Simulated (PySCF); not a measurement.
# Run report: OF₂ (charge +1), geometry relaxation

The run: geometry relaxation of OF₂ (oxygen difluoride), charge +1, multiplicity 2. Method and program: SVWN5/def2-SVP, UKS (PySCF 2.14.0).

The atoms were displaced at random from an optimised geometry. The geometry is that of the parent species in another charge or spin state.

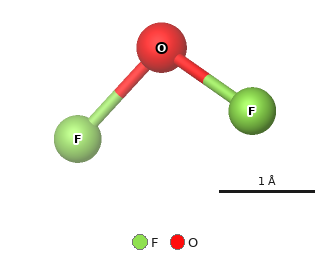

The input geometry (ball-and-stick view, seen at a tilt). Bond lengths as drawn: F–O 1.35 to 1.40 Å.

Input file (calc.py)
```python
from pyscf import gto, dft, symm
from pyscf.hessian import thermo
from pyscf.geomopt.geometric_solver import kernel as optimise

mol = gto.Mole()
mol.atom = 'mol.xyz'
mol.max_memory = 1860
mol.basis = 'def2-svp'
mol.charge = 1
mol.verbose = 3
mol.spin = 1
mol.build()

ks = dft.UKS(mol)
ks.xc = 'svwn'
ks.conv_tol = 1e-10
ks.grids.level = 4
ks = ks.newton()
converged, mol_eq = optimise(ks, maxsteps=80)
print('converged:', converged)
print(mol_eq.tostring())

ks.reset(mol_eq)
mol = mol_eq
ks.kernel()
etot = ks.e_tot
print(f'total energy: {etot:.8f} hartree')
hess = ks.Hessian().kernel()
modes = thermo.harmonic_analysis(mol, hess)
thermo.dump_normal_mode(mol, modes)
symm.geom.TOLERANCE = 1e-3  # for the symmetry number
th = thermo.thermo(ks, modes['freq_au'], 298.15, 101325)
thermo.dump_thermo(mol, th)
```

File mol.xyz
```
3
F2O
F      0.915747    -0.316084     0.473769
O     -0.018791     0.567616     0.077347
F     -0.964168    -0.218330    -0.589207
```

Run on 1 thread of Arm Neoverse V2, 24 GiB of memory available, shared host.

Launch command:
```bash
OMP_NUM_THREADS=1 python calc.py
```

Output
```
#|     Arguments passed to driver run_optimizer():      |#
customengine              <pyscf.geomopt.geometric_solver.PySCFEngine object>
maxiter                   80
----------------------------------------------------------
Custom engine selected.
Bonds will be generated from interatomic distances less than 1.20 times sum of covalent radii
9 internal coordinates being used (instead of 9 Cartesians)
Internal coordinate system (atoms numbered from 1):
Distance 1-2
Distance 2-3
Angle 1-2-3
Translation-X 1-3
Translation-Y 1-3
Translation-Z 1-3
Rotation-A 1-3
Rotation-B 1-3
Rotation-C 1-3
<class 'geometric.internal.Distance'> : 2
<class 'geometric.internal.Angle'> : 1
<class 'geometric.internal.TranslationX'> : 1
<class 'geometric.internal.TranslationY'> : 1
<class 'geometric.internal.TranslationZ'> : 1
<class 'geometric.internal.RotationA'> : 1
<class 'geometric.internal.RotationB'> : 1
<class 'geometric.internal.RotationC'> : 1
> ===== Optimization Info: ====
> Job type: Energy minimization
> Maximum number of optimization cycles: 80
> Initial / maximum trust radius (Angstrom): 0.100 / 0.300
> Convergence Criteria:
> Will converge when all 5 criteria are reached:
>  |Delta-E| < 1.00e-06
>  RMS-Grad  < 3.00e-04
>  Max-Grad  < 4.50e-04
>  RMS-Disp  < 1.20e-03
>  Max-Disp  < 1.80e-03
> === End Optimization Info ===

Geometry optimization cycle 1
Cartesian coordinates (Angstrom)
 Atom        New coordinates             dX        dY        dZ
   F   0.915747  -0.316084   0.473769   -0.000000  0.000000  0.000000
   O  -0.018791   0.567616   0.077347    0.000000  0.000000  0.000000
   F  -0.964168  -0.218330  -0.589207    0.000000  0.000000  0.000000

WARN: Mole.unit (angstrom) is changed to Bohr

WARN: HOMO -0.287216929243476 >= LUMO -0.287216929243476

converged SCF energy = -272.195073945785  <S^2> = 0.7512265  2S+1 = 2.0012261
--------------- SecondOrderUKS_Scanner gradients ---------------
         x                y                z
0 F     0.0181325518    -0.0293019017     0.0057720723
1 O     0.0085420609     0.0634989537     0.0149358886
2 F    -0.0266667602    -0.0341968650    -0.0207020193
----------------------------------------------
cycle 1: E = -272.195073946  dE = -272.195  norm(grad) = 0.0886453
Step    0 : Gradient = 5.118e-02/6.579e-02 (rms/max) Energy = -272.1950739458
Hessian Eigenvalues: 5.00000e-02 5.00000e-02 5.00000e-02 ... 2.50000e-01 4.58736e-01 5.59037e-01

Geometry optimization cycle 2
Cartesian coordinates (Angstrom)
 Atom        New coordinates             dX        dY        dZ
   F   0.923693  -0.292959   0.481952    0.007946  0.023125  0.008183
   O  -0.025008   0.515481   0.065534   -0.006217 -0.052135 -0.011813
   F  -0.966147  -0.189326  -0.585765   -0.001979  0.029004  0.003442
converged SCF energy = -272.200836680878  <S^2> = 0.75108826  2S+1 = 2.001088
--------------- SecondOrderUKS_Scanner gradients ---------------
         x                y                z
0 F     0.0079486920    -0.0030505822     0.0040774236
1 O     0.0080604896     0.0112866528     0.0064067139
2 F    -0.0160178888    -0.0082432321    -0.0104862257
----------------------------------------------
cycle 2: E = -272.200836681  dE = -0.00576274  norm(grad) = 0.0275137
Step    1 : Displace = 3.838e-02/5.380e-02 (rms/max) Trust = 1.000e-01 (=) Grad = 1.589e-02/2.084e-02 (rms/max) E (change) = -272.2008366809 (-5.763e-03) Quality = 1.233
Hessian Eigenvalues: 5.00000e-02 5.00000e-02 5.00000e-02 ... 2.86377e-01 3.25189e-01 5.50375e-01

Geometry optimization cycle 3
Cartesian coordinates (Angstrom)
 Atom        New coordinates             dX        dY        dZ
   F   0.900387  -0.293728   0.468486   -0.023306 -0.000769 -0.013466
   O  -0.031568   0.513924   0.061485   -0.006560 -0.001557 -0.004048
   F  -0.935973  -0.186716  -0.568198    0.030173  0.002609  0.017568
converged SCF energy = -272.201438756202  <S^2> = 0.75101956  2S+1 = 2.0010193
--------------- SecondOrderUKS_Scanner gradients ---------------
         x                y                z
0 F    -0.0079480741     0.0048248464    -0.0037969490
1 O     0.0027283982    -0.0067378569     0.0004985637
2 F     0.0052145411     0.0019062183     0.0032988442
----------------------------------------------
cycle 3: E = -272.201438756  dE = -0.000602075  norm(grad) = 0.0139881
Step    2 : Displace = 2.590e-02/3.496e-02 (rms/max) Trust = 1.414e-01 (+) Grad = 8.076e-03/1.004e-02 (rms/max) E (change) = -272.2014387562 (-6.021e-04) Quality = 0.623
Hessian Eigenvalues: 4.99998e-02 5.00000e-02 5.00000e-02 ... 3.07183e-01 3.92485e-01 6.09671e-01

Geometry optimization cycle 4
Cartesian coordinates (Angstrom)
 Atom        New coordinates             dX        dY        dZ
   F   0.909301  -0.294286   0.473522    0.008915 -0.000557  0.005036
   O  -0.031457   0.514099   0.061554    0.000110  0.000174  0.000069
   F  -0.944887  -0.186194  -0.573308   -0.008914  0.000522 -0.005110
converged SCF energy = -272.201585091847  <S^2> = 0.75103955  2S+1 = 2.0010393
--------------- SecondOrderUKS_Scanner gradients ---------------
         x                y                z
0 F    -0.0013026389     0.0013793750    -0.0005291794
1 O     0.0024765846    -0.0007447384     0.0013018473
2 F    -0.0011806154    -0.0006424635    -0.0007731600
----------------------------------------------
cycle 4: E = -272.201585092  dE = -0.000146336  norm(grad) = 0.00382974
Step    3 : Displace = 8.387e-03/1.031e-02 (rms/max) Trust = 1.414e-01 (=) Grad = 2.211e-03/2.895e-03 (rms/max) E (change) = -272.2015850918 (-1.463e-04) Quality = 0.993
Hessian Eigenvalues: 4.99986e-02 5.00000e-02 5.00000e-02 ... 3.10084e-01 4.72529e-01 4.99567e-01

Geometry optimization cycle 5
Cartesian coordinates (Angstrom)
 Atom        New coordinates             dX        dY        dZ
   F   0.909759  -0.295077   0.473679    0.000457 -0.000791  0.000157
   O  -0.032541   0.514623   0.060977   -0.001084  0.000524 -0.000577
   F  -0.944038  -0.185663  -0.572873    0.000849  0.000531  0.000434
converged SCF energy = -272.201595115925  <S^2> = 0.75103985  2S+1 = 2.0010396
--------------- SecondOrderUKS_Scanner gradients ---------------
         x                y                z
0 F    -0.0006008194     0.0006148117    -0.0002473920
1 O     0.0011514792    -0.0002911899     0.0006133520
2 F    -0.0005570646    -0.0003314726    -0.0003663199
----------------------------------------------
cycle 5: E = -272.201595116  dE = -1.00241e-05  norm(grad) = 0.00177242
Step    4 : Displace = 1.113e-03/1.445e-03 (rms/max) Trust = 2.000e-01 (+) Grad = 1.023e-03/1.337e-03 (rms/max) E (change) = -272.2015951159 (-1.002e-05) Quality = 1.458
Hessian Eigenvalues: 4.99357e-02 5.00000e-02 5.00000e-02 ... 2.42662e-01 3.25909e-01 4.98328e-01

Geometry optimization cycle 6
Cartesian coordinates (Angstrom)
 Atom        New coordinates             dX        dY        dZ
   F   0.910223  -0.295749   0.473873    0.000465 -0.000672  0.000194
   O  -0.033383   0.515035   0.060492   -0.000841  0.000412 -0.000485
   F  -0.943273  -0.184927  -0.572561    0.000765  0.000737  0.000312
converged SCF energy = -272.20159784798  <S^2> = 0.75103999  2S+1 = 2.0010397
--------------- SecondOrderUKS_Scanner gradients ---------------
         x                y                z
0 F    -0.0000102304     0.0000172827    -0.0000029492
1 O    -0.0000037911    -0.0000344533    -0.0000090095
2 F     0.0000077788     0.0000092653     0.0000116793
----------------------------------------------
cycle 6: E = -272.201597848  dE = -2.73206e-06  norm(grad) = 4.44678e-05
Step    5 : Displace = 9.531e-04/1.241e-03 (rms/max) Trust = 2.828e-01 (+) Grad = 2.567e-05/3.581e-05 (rms/max) E (change) = -272.2015978480 (-2.732e-06) Quality = 0.993
Hessian Eigenvalues: 4.97402e-02 5.00000e-02 5.00000e-02 ... 2.45646e-01 3.22477e-01 4.98252e-01

Geometry optimization cycle 7
Cartesian coordinates (Angstrom)
 Atom        New coordinates             dX        dY        dZ
   F   0.910238  -0.295804   0.473889    0.000015 -0.000055  0.000017
   O  -0.033272   0.515146   0.060537    0.000111  0.000111  0.000045
   F  -0.943199  -0.184729  -0.572614    0.000074  0.000198 -0.000053
converged SCF energy = -272.201597850152  <S^2> = 0.75104006  2S+1 = 2.0010398
--------------- SecondOrderUKS_Scanner gradients ---------------
         x                y                z
0 F    -0.0000004044    -0.0000012863    -0.0000002079
1 O    -0.0000036446     0.0000024522    -0.0000030377
2 F    -0.0000022132    -0.0000090555     0.0000029574
----------------------------------------------
cycle 7: E = -272.20159785  dE = -2.17113e-09  norm(grad) = 1.12264e-05
```

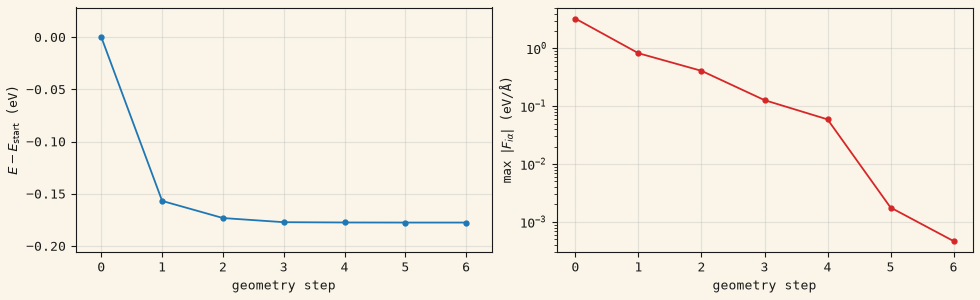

Progress of the relaxation, step by step (steps are counted from 0).

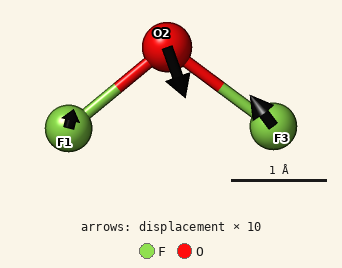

The starting structure with the displacements as black arrows, magnified 10 times (ball-and-stick view, seen on its broad side). The two geometries are laid on each other by the best rigid fit. After 6 geometry steps the energy has fallen by 0.178 eV. The largest force component goes from 3.3 to 0.00047 eV/Å. O2 moves most after the best rigid fit: 0.058 Å. By element the largest moves are O 0.058 Å, F 0.042 Å. Among the contacts that change: O2–F3 1.398 → 1.311 Å, F1–O2 1.346 → 1.311 Å. Among the angles that change: F1–O2–F3 103.9° → 108.8°. (Atoms are counted from 1 in the order of the input.)

```
Step    6 : Displace = 2.210e-05/3.115e-05 (rms/max) Trust = 3.000e-01 (+) Grad = 6.482e-06/9.780e-06 (rms/max) E (change) = -272.2015978502 (-2.171e-09) Quality = 0.574
Hessian Eigenvalues: 4.97402e-02 5.00000e-02 5.00000e-02 ... 2.45646e-01 3.22477e-01 4.98252e-01
Converged! =D

converged: True
F           0.91023811       -0.29580397        0.47388916
O          -0.03327183        0.51514556        0.06053742
F          -0.94319903       -0.18472899       -0.57261434

WARN: HOMO -0.275893480375509 >= LUMO -0.275893480375509

converged SCF energy = -272.201597850143  <S^2> = 0.75104008  2S+1 = 2.0010398
total energy: -272.20159785 hartree
Mode                                 0                   1                   2
Irrep
Freq [cm^-1]                      565.3970            938.3125           1107.8590
Reduced mass [au]                  18.4702             17.0464             17.2191
Force const [Dyne/A]                3.4788              8.8426             12.4518
Char temp [K]                     813.4804           1350.0228           1593.9624
Normal mode                   x     y     z       x     y     z       x     y     z
       0   F                -0.12 -0.03 -0.08   -0.07  0.06 -0.03   -0.07  0.08 -0.03
       1   O                -0.00  0.10  0.01    0.17 -0.01  0.10    0.00 -0.18 -0.03
       2   F                 0.13 -0.05  0.06   -0.07 -0.05 -0.05    0.06  0.07  0.05
temperature 298.1500 [K]
pressure 101325.00 [Pa]
Rotational constants [GHz] 76.99514 11.71150 10.16529
Symmetry number 2
Zero-point energy (ZPE) 0.00595 [Eh]   15620.649 [J/mol]
                           tot       elec      trans        rot        vib
Entropy [J/mol/K]       249.630      5.763    158.494     82.471      2.901
Cv [J/mol/K]             32.597      0.000     12.472     12.472      7.653
Cp [J/mol/K]             40.911      0.000     20.786     12.472      7.653
Internal energy [J/mol]                      3718.434   3718.434  16279.388
Internal energy [Eh]   -272.19256  -272.20160
Enthalpy [J/mol]                             6197.391   3718.434  16279.388
Enthalpy [Eh]          -272.19162
Gibbs free energy [J/mol]                  -41057.663 -20870.417  15414.420
Gibbs free energy [Eh] -272.21997
```

Trajectory as extended XYZ (Å, eV, eV/Å), 7 frames, from step=0 to step=6
```
3
Properties=species:S:1:pos:R:3:forces:R:3 step=0 energy=-7406.80529
F     0.9157   -0.3161    0.4738   -0.9324   1.5068  -0.2968
O    -0.0188    0.5676    0.0773   -0.4392  -3.2652  -0.7680
F    -0.9642   -0.2183   -0.5892    1.3713   1.7585   1.0645
3
Properties=species:S:1:pos:R:3:forces:R:3 step=1 energy=-7406.96210
F     0.9237   -0.2930    0.4820   -0.4087   0.1569  -0.2097
O    -0.0250    0.5155    0.0655   -0.4145  -0.5804  -0.3294
F    -0.9661   -0.1893   -0.5858    0.8237   0.4239   0.5392
3
Properties=species:S:1:pos:R:3:forces:R:3 step=2 energy=-7406.97849
F     0.9004   -0.2937    0.4685    0.4087  -0.2481   0.1952
O    -0.0316    0.5139    0.0615   -0.1403   0.3465  -0.0256
F    -0.9360   -0.1867   -0.5682   -0.2681  -0.0980  -0.1696
3
Properties=species:S:1:pos:R:3:forces:R:3 step=3 energy=-7406.98247
F     0.9093   -0.2943    0.4735    0.0670  -0.0709   0.0272
O    -0.0315    0.5141    0.0616   -0.1274   0.0383  -0.0669
F    -0.9449   -0.1862   -0.5733    0.0607   0.0330   0.0398
3
Properties=species:S:1:pos:R:3:forces:R:3 step=4 energy=-7406.98274
F     0.9098   -0.2951    0.4737    0.0309  -0.0316   0.0127
O    -0.0325    0.5146    0.0610   -0.0592   0.0150  -0.0315
F    -0.9440   -0.1857   -0.5729    0.0286   0.0170   0.0188
3
Properties=species:S:1:pos:R:3:forces:R:3 step=5 energy=-7406.98282
F     0.9102   -0.2957    0.4739    0.0005  -0.0009   0.0002
O    -0.0334    0.5150    0.0605    0.0002   0.0018   0.0005
F    -0.9433   -0.1849   -0.5726   -0.0004  -0.0005  -0.0006
3
Properties=species:S:1:pos:R:3:forces:R:3 step=6 energy=-7406.98282
F     0.9102   -0.2958    0.4739    0.0000   0.0001   0.0000
O    -0.0333    0.5151    0.0605    0.0002  -0.0001   0.0002
F    -0.9432   -0.1847   -0.5726    0.0001   0.0005  -0.0002
```

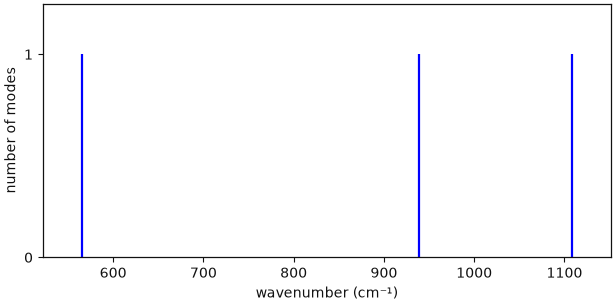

Harmonic vibrational wavenumbers from the force constants; neighbouring modes closer than 3 cm⁻¹ are counted in one stick. 3 modes from 565 to 1108 cm⁻¹, none imaginary.

Key numbers

```csv
quantity,value
outcome,converged
total energy,−272.201598 hartree
basis functions,42
⟨S²⟩,0.751
zero-point energy,0.005950 hartree
"wavenumbers, lowest and highest",565 and 1108 cm⁻¹
wall time,43 s
peak memory,0.54 GiB
```

Notes

Also noted for this run: dipole of an ion depends on the origin.
